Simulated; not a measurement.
AgSn$_{2}$: single-point calculation

AgSn$_{2}$ (Fd-3m, 6 atoms in the cell), computed with DFT, PBE, plane waves, PAW, Ueff = 3 eV on Ag d, no spin polarisation.

The structure was made by swapping elements on the sites of another compound; it need not be a known phase. Figures and captions count atoms from 1; the log counts them from 0 in places.

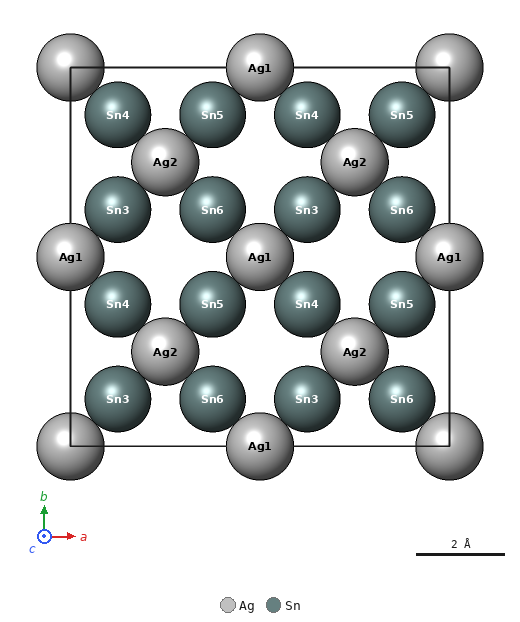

Figure 1. The input geometry (spheres-only view of the cell 4 times as large as that of the calculation, set on its symmetry axes, along the c axis; atoms are numbered from 1 in the order of the input).

The input
```yaml
crystal:
  lattice:
    - [0.0, 4.3550365875, 4.3550365875]
    - [4.3550365875, 0.0, 4.3550365875]
    - [4.3550365875, 4.3550365875, 0.0]
  atoms:
    - { symbol: Ag, position: [0.5, 0.5, 0.5] }
    - { symbol: Ag, position: [0.75, 0.75, 0.75] }
    - { symbol: Sn, position: [0.125, 0.125, 0.125] }
    - { symbol: Sn, position: [0.625, 0.125, 0.125] }
    - { symbol: Sn, position: [0.125, 0.125, 0.625] }
    - { symbol: Sn, position: [0.125, 0.625, 0.125] }
basis:
  ecutwfc: 420
kpoints:
  mp_grid: { grid: [8, 8, 8] }
hamiltonian:
  xc: pbe
  hubbard: { sites: [{ species: Ag, l: d, u_eff: 3.0 }], double_counting: fll }
scf:
  occupations: { method: gaussian, width: 0.1 }
  lower_state_search: "off"
output:
  forces: true
  eigenvalues: true
  stress: true
```

Launch command:
```bash
dft run input.yaml --threads 1 --pin off --max-ram 2560MiB --backend cpu --events-out ev --progress --plain --runs-dir out
```

Log
```
Ag: projections on atomic orbitals take those of the free atom [Ar 3d10] 4s2 4p6 4d10 5s1, of charge +0.00 (hamiltonian.pseudopotentials.projection_atoms); the dataset's partial waves leave at most 1.2e-5 of an orbital's norm unspanned inside its sphere
Sn: projections on atomic orbitals take those of the free atom [Kr] 4d10 5s2 5p2, of charge +0.00 (hamiltonian.pseudopotentials.projection_atoms); the dataset's partial waves leave at most 5.0e-6 of an orbital's norm unspanned inside its sphere
Engine: dft, x86_64-unknown-linux-gnu
Pseudopotentials: kind: paw
Pseudopotential: Ag, paw, valence charge 19, recommended cutoff 420 eV (normal), Ag.paw
Pseudopotential: Sn, paw, valence charge 14, recommended cutoff 420 eV (normal), Sn.paw
Functional definition: PBE
  parameter kappa = 0.804
  parameter beta = 0.06672455060314922
  exchange = pbe_x(kappa = kappa, mu = beta*pi^2/3)
  correlation = pbe_c(beta = beta)
Crystal: 6 atoms, lattice volume = 165.198 Å³
Basis set: ecut = 420 eV, 3215 PW (Γ), exchange–correlation on 90×90×90 points (8 copies of the dense FFT grid, shifted against one another)
Bands: 57, of which v1, the nominal top of the filled ones, is band 47 counted from 1 (46 counted from 0)
Symmetry: 48 space group operations
Space group: Fd-3m (ITA 227), of the structure as read, at distance tolerance 5.5e-5 Å
k-points: 29 of 512
Non-local potential: Ag, projectors of the file, l = 0: 3, l = 1: 2, l = 2: 2, l = 3: 1
Non-local potential: Sn, projectors of the file, l = 0: 2, l = 1: 2, l = 2: 2, l = 3: 2
PAW form: soft (Blöchl's): semilocal exchange-correlation on the pseudo side does not see the compensation charge
PAW one-centre angular grid: Ag, 590 points (default); XC on 64 Gauss nodes
PAW one-centre angular grid: Sn, 590 points (default); XC on 64 Gauss nodes
Initial density: superposition of atomic densities (chi_scale 0.1, normalization cell, long waves of neutral atoms under a Hubbard term (reshape's long-wave potential 0.00 eV rms, cloud 2.84 Å wide))
Initial wavefunctions: pseudopotential atomic-orbital guess
Functional: x = pbe(κ = 0.804, μ = 0.2195149727645171), c = pbe(β = 0.06672455060314922)
iter 1 solved again at ethr=9.25e-4 eV; its pass at ethr=3.10e-3 eV (dr2=8.70e-1 eV) is discarded
SCF iter   1: F=—  HF=-39275.748730 eV  |F-HF|=—  |Δ(HF+E_count)|=         —  Δρ=1.64e-2  dr2=8.76e-1  ethr=9.25e-4  ⟨swp⟩=1.4  Hψ=8393  notcnv=0
preconditioner: auto → Resta (q_TF=auto, 2.484 Å⁻¹)  ε∞=3.5  [insulator: Δε(μ)=0.118 eV  Ē_g=16.185 eV  σ=0.100 eV  W_gap=0.58  n_scr=50 (ndim 8)  ℏωp=25.5 eV  f_vac=0.000  D(μ)=1.70/eV (n_scr^D=8)  ε∞_Penn≈3.5]
SCF iter   2: F=—  HF=-39275.534610 eV  |F-HF|=—  |Δ(HF+E_count)|=   2.14e-1  Δρ=7.56e-3  dr2=1.06e-1  ethr=9.25e-4  ⟨swp⟩=2.6  Hψ=2416  notcnv=0
preconditioner: auto → Kerker (q_TF=auto, 2.484 Å⁻¹)  [metal: Δε(μ)=0.078 eV  Ē_g=16.348 eV  σ=0.100 eV  W_gap=0.42  n_scr=50 (ndim 8)  ℏωp=25.5 eV  f_vac=0.000  D(μ)=2.26/eV (n_scr^D=14)]
SCF iter   3: F=—  HF=-39275.512613 eV  |F-HF|=—  |Δ(HF+E_count)|=   2.20e-2  Δρ=3.56e-3  dr2=2.47e-2  ethr=1.12e-4  ⟨swp⟩=2.0  Hψ=3211  notcnv=0
SCF iter   4: F=—  HF=-39275.509018 eV  |F-HF|=—  |Δ(HF+E_count)|=   3.59e-3  Δρ=8.62e-4  dr2=1.60e-3  ethr=2.62e-5  ⟨swp⟩=2.0  Hψ=2053  notcnv=0
SCF iter   5: F=—  HF=-39275.509096 eV  |F-HF|=—  |Δ(HF+E_count)|=   7.76e-5  Δρ=2.54e-4  dr2=1.94e-4  ethr=1.70e-6  ⟨swp⟩=2.3  Hψ=2262  notcnv=0
SCF iter   6: F=—  HF=-39275.509095 eV  |F-HF|=—  |Δ(HF+E_count)|=   8.58e-7  Δρ=5.97e-5  dr2=1.10e-5  ethr=2.07e-7  ⟨swp⟩=2.4  Hψ=2287  notcnv=0
SCF iter   7: F=—  HF=-39275.509136 eV  |F-HF|=—  |Δ(HF+E_count)|=   4.10e-5  Δρ=1.64e-5  dr2=5.23e-7  ethr=1.17e-8  ⟨swp⟩=2.6  Hψ=2624  notcnv=0
SCF iter   8: F=-39275.509136 eV  HF=-39275.509136 eV  |F-HF|=3.82e-9  |Δ(HF+E_count)|=   2.46e-8  Δρ=2.73e-6  dr2=1.31e-8  ethr=1.06e-10  ⟨swp⟩=10.6  Hψ=7354  notcnv=0
SCF 1 converged in 8 iterations: F = -39275.509136 eV  dr2 = 1.31e-8
  greatest PAW one-centre occupation: 1.000 electrons in one spin orbital (limit 2), on the Ag atom at site 1 (counted from 0), in its partial waves of l = 0
```

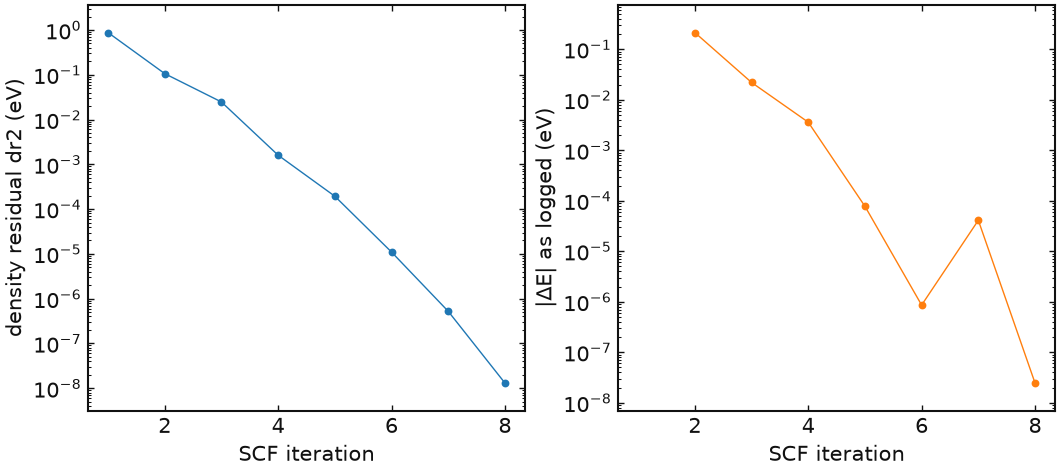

Figure 2. Convergence of the self-consistent field: density residual dr2 and size of the energy change against the SCF iteration. The residual falls at every step.

```
SCF converged after 8 iterations
Free energy (F): -39275.509136 eV
Harris-Foulkes:  -39275.509136 eV  (|F-HF|=3.82e-9)
Internal energy: -39275.496275 eV  (E = F + TS)
E sigma→0 (E₀):  -39275.502706 eV
Entropy (-TS):   -0.012861 eV (-2.144 meV/atom)
Fermi energy:    10.099235 eV
--- Per-component energies (eV) ---
  E_band       = -1106.601399
  E_kinetic    = 1799.392808
  E_local      = -9403.991293  (includes V_loc(G=0)·N_el)
  E_nonlocal   = 34.521637
  E_hartree    = 4792.924463
  E_xc         = -1897.269861
  E_vxc        = -849.384305  (∫ρ·V_xc dr)
  E_hubbard    = 0.175166  (on-site DFT+U / exact-exchange correction)
  E_vhub       = -29.473361  (the Hubbard potential's part of the band-sum identity)
  E_paw        = -24348.940774  (= ΣΔE_a)
  E_vpaw       = -2243.521393  (= ΣTr[D̂ρ^β])
  E_aug_tail   = 0.000637  (compensation charges beyond the density's cutoff)
  E_ewald      = -10252.309059
  E_smearing   = -0.012861  (= −TS)
  E_closure    = 0.000000  (closes the sum)
  Σ components = -39275.509136   (vs F -39275.509136, Δ=0.00e0)
--- Forces (eV/Å), atoms counted from 1 ---
  atom   1  Ag     0.00000000     0.00000000     0.00000000
  atom   2  Ag     0.00000000     0.00000000    -0.00000000
  atom   3  Sn     0.00000000    -0.00000000    -0.00000000
  atom   4  Sn     0.00000000    -0.00000000     0.00000000
  atom   5  Sn     0.00000000    -0.00000000     0.00000000
  atom   6  Sn     0.00000000    -0.00000000     0.00000000
  max |Σ_I F_I| component: 4.05e-18 eV/Å
--- Stress (GPa, compression-positive) ---
        0.385480       0.000000       0.000000
        0.000000       0.385480       0.000000
        0.000000       0.000000       0.385480
  P = ⅓ Tr σ = 0.3855 GPa (3.855 kbar)
--- Band table (eV; the first three rows and the last of 29) ---
  k-point 0: bands = ["-81.0814", "-81.0812", "-44.5918", "-44.5918", "-44.5918", "-44.5904", "-44.5904", "-44.5904", "-11.5856", "-11.4833", "-11.4833", "-11.4833", "-11.4809", "-11.4809", "-11.3238", "-11.3238", "-11.3238", "-11.2359", "-11.2359", "-11.2359", "-11.2249", "-11.2249", "-11.1951", "-11.1951", "-11.1951", "-11.0989", "-11.0989", "-11.0989", "-0.3912", "4.4025", "4.4025", "4.4025", "4.6905", "4.6905", "4.9095", "4.9095", "4.9095", "5.0488", "5.1335", "5.1335", "5.5869", "5.5869", "5.5869", "7.7407", "7.7407", "7.7407", "8.8352", "9.8460", "9.8460", "11.9199", "12.3274", "12.3274", "12.3274", "16.0338", "16.0338", "16.0338", "16.3727"]
  k-point 1: bands = ["-81.0814", "-81.0812", "-44.5918", "-44.5918", "-44.5918", "-44.5904", "-44.5904", "-44.5904", "-11.5762", "-11.4809", "-11.4809", "-11.4801", "-11.4691", "-11.4691", "-11.3237", "-11.3209", "-11.3209", "-11.2385", "-11.2385", "-11.2360", "-11.2266", "-11.2266", "-11.2077", "-11.1963", "-11.1963", "-11.1115", "-11.1115", "-11.0989", "-0.3169", "3.8256", "4.3134", "4.3134", "4.7599", "4.7599", "4.8363", "4.8930", "4.8930", "5.0987", "5.1332", "5.1332", "5.5950", "5.5950", "6.0389", "7.6369", "7.8648", "7.8648", "9.3504", "9.6875", "9.6875", "11.2939", "12.7402", "12.7402", "13.2877", "15.3490", "15.3490", "15.4916", "16.0732"]
  k-point 2: bands = ["-81.0814", "-81.0813", "-44.5918", "-44.5918", "-44.5917", "-44.5905", "-44.5903", "-44.5903", "-11.5537", "-11.4782", "-11.4782", "-11.4672", "-11.4321", "-11.4321", "-11.3236", "-11.3124", "-11.3124", "-11.2487", "-11.2487", "-11.2428", "-11.2361", "-11.2288", "-11.2288", "-11.2021", "-11.2021", "-11.1437", "-11.1437", "-11.0989", "-0.1036", "2.9444", "4.1640", "4.1640", "4.7892", "4.8208", "4.8208", "4.9089", "4.9089", "5.1303", "5.1303", "5.1849", "5.6200", "5.6200", "6.1497", "8.0408", "8.0408", "8.1319", "9.6456", "9.6456", "10.1086", "11.1425", "13.6809", "13.6809", "13.9106", "13.9670", "13.9670", "14.7409", "16.1737"]
  k-point 28: bands = ["-81.0813", "-81.0813", "-44.5919", "-44.5919", "-44.5911", "-44.5911", "-44.5902", "-44.5902", "-11.4482", "-11.4482", "-11.4410", "-11.4410", "-11.3446", "-11.3446", "-11.3284", "-11.3284", "-11.2879", "-11.2879", "-11.2855", "-11.2855", "-11.2571", "-11.2571", "-11.2329", "-11.2329", "-11.2046", "-11.2046", "-11.1823", "-11.1823", "1.1171", "1.1171", "3.7900", "3.7900", "4.8577", "4.8577", "4.8636", "4.8636", "5.0242", "5.0242", "5.0942", "5.0942", "5.1526", "5.1526", "8.0460", "8.0460", "8.1322", "8.1322", "11.0633", "11.0633", "11.4795", "11.4795", "13.0893", "13.0893", "14.2790", "14.2790", "14.6727", "14.6727", "15.1907"]
Occupation matrices written to [file]
```

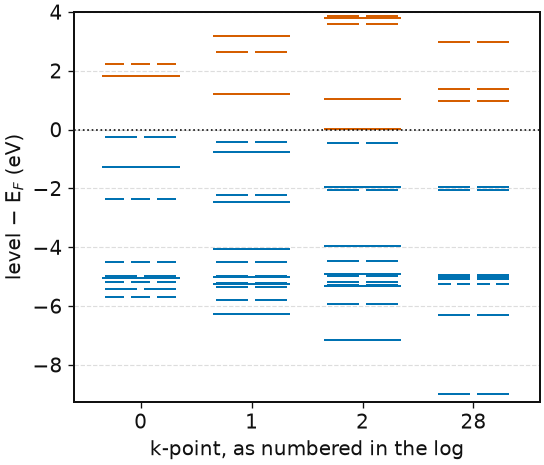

Figure 3. Kohn–Sham levels near the Fermi level (dotted) at the few k-points that the log prints; levels within 0.02 eV of each other stand side by side. The system is metallic on the full mesh.

Results in brief

| quantity | value |
| --- | --- |
| outcome | converged |
| space group (tolerance 0.01 Å) | Fd-3m (227) |
| electrons treated | 94 |
| free energy | −39275.5091 eV |
| Fermi energy | 10.099 eV |
| gap on the k-point mesh | none (metallic) |
| pressure | 0.39 GPa |
| largest force (length of the vector) | under 0.001 eV/Å |
| hardware | 1 thread of Intel Xeon (Sapphire Rapids), 176 GiB of memory available, shared host |
| wall time | 18 s |
| peak memory | 0.73 GiB |

Notes

Settings chosen away from the usual ones: hamiltonian.hubbard set to {"sites": [{"species": "Ag", "l": "d", "u_eff": 3.0}], "double_counting": "fll"}; scf.lower_state_search set to off.
